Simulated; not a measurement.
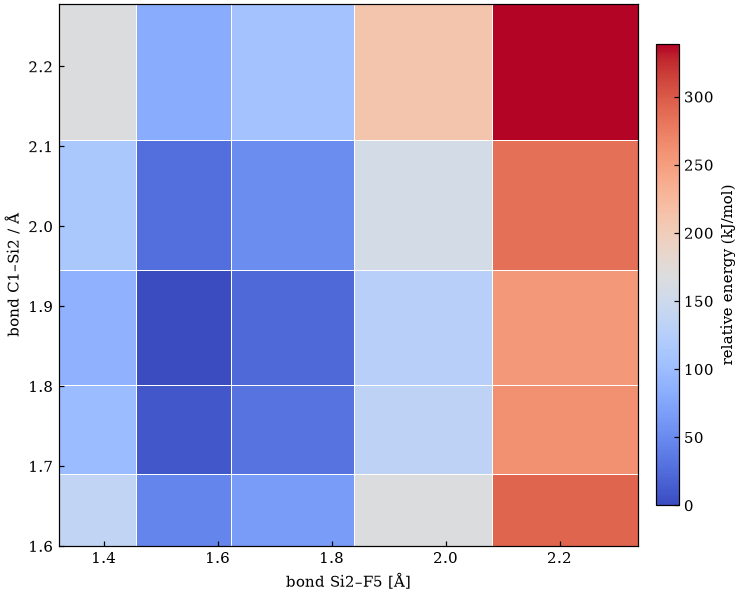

Energy landscape of CH3F3Si, SMILES C[Si](F)(F)F. Two internal coordinates are moved rigidly from the geometry relaxed at PBE0-D4/def2-TZVP, all others fixed. The first coordinate is: bond Si2–F5; the second: bond C1–Si2. The scan uses a 5 × 5 grid. Energies: kJ/mol, counted from the lowest grid point. Method: RKS PBE0-D4/def2-TZVPP.

The picture shows one coloured cell a grid point. 

Question: Summarise what can be read from the map.

Answer: The lowest grid point is at bond Si2–F5 = 1.525 Å, bond C1–Si2 = 1.868 Å. The bottom of the well lies between grid points, at about bond Si2–F5 = 1.582 Å, bond C1–Si2 = 1.827 Å, about 7.4 kJ/mol lower on the interpolated surface. It is the only kind of minimum in the scanned range. The highest grid point, bond Si2–F5 = 2.210 Å, bond C1–Si2 = 2.193 Å, lies 338 kJ/mol above the lowest. Round the minimum the two coordinates are nearly uncoupled.

Run times: 25 timed runs behind this (PBE0-D4/def2-TZVPP; inputs of 8 atoms) took 1.7 to 3.4 s of wall time each (median 2.2 s), on 4 threads (processor not recorded). The program was a development build.
